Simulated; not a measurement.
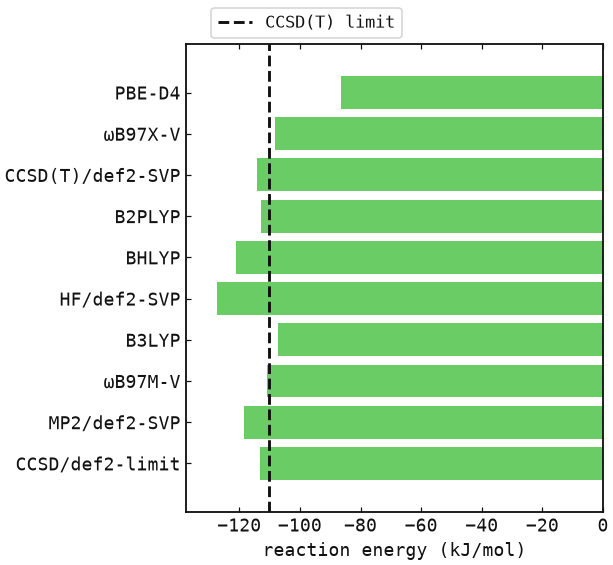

Electronic reaction energy of GeSiH₃F₃ (F[Si](F)(F)[GeH3]) + CH₄O (CO) → CH₃F₃OSi (CO[Si](F)(F)F) + GeH₄ ([GeH4]) (SMILES in brackets) at several levels (functionals in def2-TZVPP unless a basis is named), isolated molecules at PBE0-D4 triple-zeta geometries, minima by their frequencies, no zero-point or thermal terms. The line is frozen-core CCSD(T) at the basis limit (MP2 extrapolated from triple and quadruple zeta, plus CCSD(T) less MP2 in a smaller set). B2PLYP holds a correlation term that converges slowly with the basis, so part of the distance to the limit is basis error. No dispersion term is added to B2PLYP, BHLYP and B3LYP. The distance of CCSD(T)/def2-SVP, HF/def2-SVP and MP2/def2-SVP to the limit includes basis error. The limit lies 4.1 kJ/mol from CCSD(T)/def2-TZVPP, so the line itself is uncertain by a part of that.

Q: Which level comes closest to the line (CCSD(T) limit), and which misses most?

A: Closest ωB97M-V (−110.8 kJ/mol), against −110.1 kJ/mol; farthest PBE-D4 (−86.5 kJ/mol).

Q: What do zero-point energy and temperature add?

A: Zero-point change −6.1 kJ/mol; at 298.15 K and 1 bar the CCSD(T) limit plus thermal terms gives an enthalpy of reaction of −116.8 and a free energy of −112.2 kJ/mol (harmonic PBE0-D4 modes, ideal gas).

Caveats: no scalar relativity up to krypton; outer-core shells are correlated without core-valence functions, which makes the correlated values less sure.
